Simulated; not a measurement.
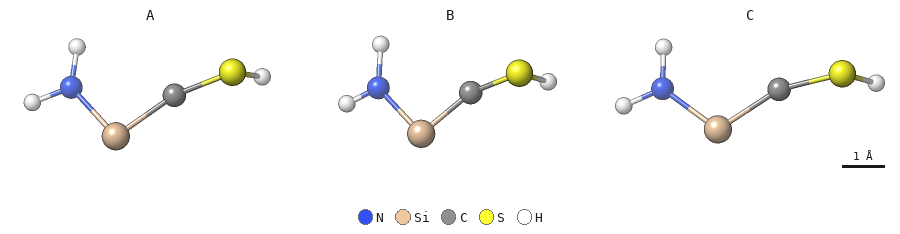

3 geometries from one relaxation of CH$_{3}$NSSi, in shuffled order. Style: ball-and-stick. Shown at a tilt.



Theory: RKS PBE-D4/def2-SVP. (force threshold 0.03 eV/Å; at most 250 steps)

### Order the frames from highest to lowest energy.

B, A, C. They are steps 0, 2, 8, at +139.9 kcal/mol, +9.19 kcal/mol relative to the last. Over 8 geometry steps the energy falls by 139.9 kcal/mol. Largest force component: 16 eV/Å at the start, 0.02 eV/Å at the end. The largest move after the best rigid fit is that of an H atom, 0.68 Å. By element the largest moves are H 0.68 Å, S 0.55 Å, N 0.38 Å, C 0.22 Å, Si 0.15 Å. Near-neighbour distances that change, for instance: S–Si 2.793 → 3.298 Å, C–S 1.339 → 1.618 Å, C–Si 1.545 → 1.752 Å, H–N 0.846 → 1.020 Å. Bond angles that change, for instance: N–Si–C 92.0° → 109.8°, Si–N–H 106.7° → 119.9°, C–S–H 94.7° → 106.5°.

Run time: the run behind this (7 atoms in its input) took 15 s (wall time) on 2 threads of Arm Neoverse V1. The command was `dft run in.yaml --threads 2 --pin off --events-out ev --progress --plain --max-ram 4352MiB`. The host was shared with other jobs. The program was a development build.
